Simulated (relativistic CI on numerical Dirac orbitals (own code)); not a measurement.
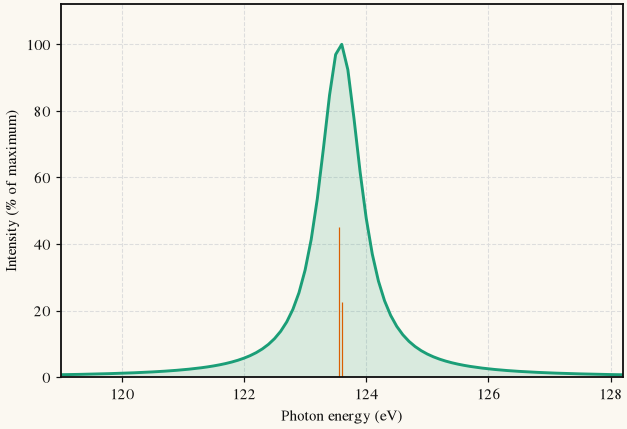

Computed core-level spectrum (absorption) of an ion of charge +3 in a field of D3d symmetry with B20 = 1,630, B40 = −610, B43 = 1,680, B60 = −280, B63 = −290, B66 = −140 cm⁻¹ (Wybourne parameters). Sticks are the strongest transitions, on a scale of their own. Multiplet model: relativistic Dirac–Coulomb–Breit theory, one configuration a step, Slater integrals scaled by 0.8, 300 K, Voigt broadening (Lorentzian 0.75 eV, Gaussian 0.2 eV full widths), computed with a radial Dirac CI code.

### Identify the element and the shell or line.

N₄,₅ X-ray absorption of La IV (La³⁺), initial configuration [Xe]. The main maxima lie at 123.6 eV (100), heights in % of the largest; the centroid is at 123.5 eV. The ground state has S = 0.00.

Note: free-ion energies, so absolute edge positions are off by a few eV from solids; core and valence shell share one n, so the strongest features autoionise and are far broader and can lie several eV off in experiment.
